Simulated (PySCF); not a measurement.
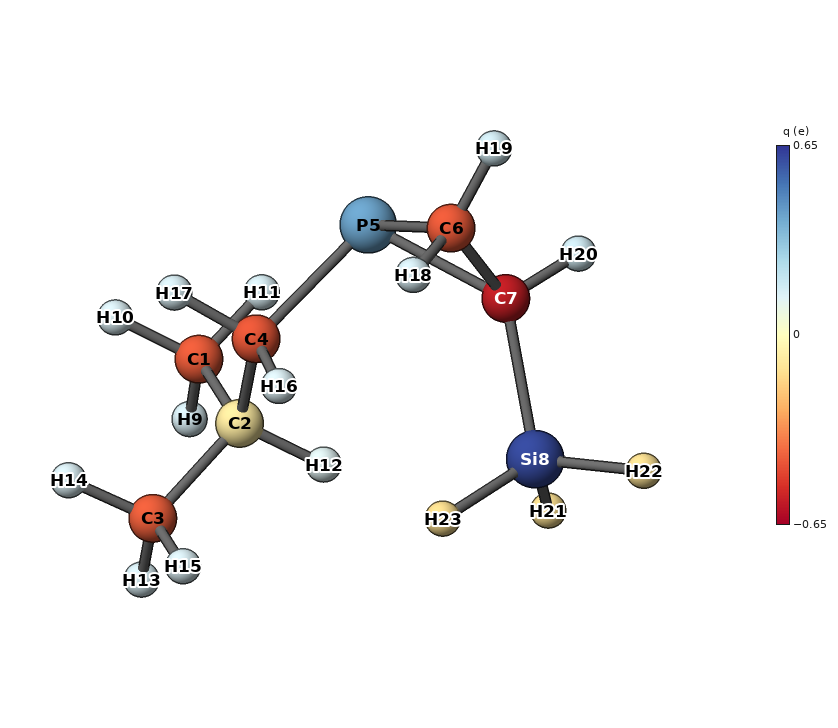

Atoms are coloured by their IAO charges. The geometry was computed by an optimisation with GFN2-xTB. No frequency run is at hand to confirm it as a minimum. Method: PBE0/pcSseg-1, gas phase (PySCF 2.14.0).

> Which atom carries the highest charge (most positive or least negative)?

Si8 (0.60 e).

> And the lowest?

C7 (−0.56 e).

Give the IAO charges atom by atom.

```json
{"atom": "C1", "value (e)": "−0.42"}
{"atom": "C2", "value (e)": "−0.08"}
{"atom": "C3", "value (e)": "−0.42"}
{"atom": "C4", "value (e)": "−0.43"}
{"atom": "P5", "value (e)": "0.40"}
{"atom": "C6", "value (e)": "−0.42"}
{"atom": "C7", "value (e)": "−0.56"}
{"atom": "Si8", "value (e)": "0.60"}
{"atom": "H9", "value (e)": "0.14"}
{"atom": "H10", "value (e)": "0.13"}
{"atom": "H11", "value (e)": "0.14"}
{"atom": "H12", "value (e)": "0.12"}
{"atom": "H13", "value (e)": "0.14"}
{"atom": "H14", "value (e)": "0.13"}
{"atom": "H15", "value (e)": "0.14"}
{"atom": "H16", "value (e)": "0.13"}
{"atom": "H17", "value (e)": "0.14"}
{"atom": "H18", "value (e)": "0.14"}
{"atom": "H19", "value (e)": "0.16"}
{"atom": "H20", "value (e)": "0.16"}
{"atom": "H21", "value (e)": "−0.12"}
{"atom": "H22", "value (e)": "−0.12"}
{"atom": "H23", "value (e)": "−0.12"}
```

The geometry is semi-empirical. Around P, Si such bond lengths and angles can be off by a tenth of an ångström or more and by several degrees, and values that hang on the shape move with them.

Timing: the PBE0/pcSseg-1 NMR shielding run behind this (23 atoms in its input) needed 37 s (wall time) on one thread (processor not recorded).
